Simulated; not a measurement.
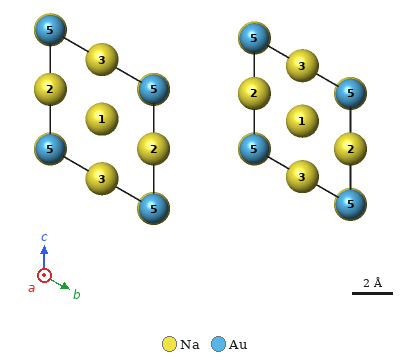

Two geometries of solid Na4Au (a generated structure, set up in Im-3m) (coarse preliminary run), drawn at one scale. One is the start of a relaxation, the other its converged end. Style: spheres-only. Shown: the cell of the calculation, along the a axis.

The calculation used an electronic-structure code, DFT PBE, scalar-relativistic, plane waves, PAW. Set-up: plane-wave cutoff 420 eV; k-point mesh 4 × 4 × 4; occupations gaussian; smearing width 0.1 eV; no spin polarisation; cell and atoms relaxed; force threshold 0.04 eV/Å; at most 70 steps.

Question: Which geometry has the lower energy?

Answer: The right one is the relaxed one. No atom moves by more than 0.005 Å relative to the cell. The volume changes by −19.2 %, with a = b = c 6.474 → 6.029 Å (−6.9 %). Some distances before and after: Au–Na 3.237 → 3.014 Å. The space group stays Im-3m (No. 229). Over 2 accepted moves (3 points after the start) the energy falls by 0.284 eV per cell of the calculation. All forces vanish by symmetry, so only the cell relaxes. Pressure: −1.82 GPa at the start and −0.09 GPa at the end. The SCF was repeated once at an unchanged geometry on a basis and grid sized afresh for the cell, which shifted the energy by 2.8 meV per cell of the calculation at most.

Time and hardware: the PBE cell relaxation behind this (5 atoms in its input) needed 7.3 s of wall time on one thread of Intel Xeon 6975P-C (Granite Rapids), with a peak memory of 0.49 GiB. Command: `dft run input.yaml --threads 1 --pin off --max-ram 2048MiB --backend cpu --events-out ev --progress --plain --runs-dir out`. The host was shared, and the program was a development build.
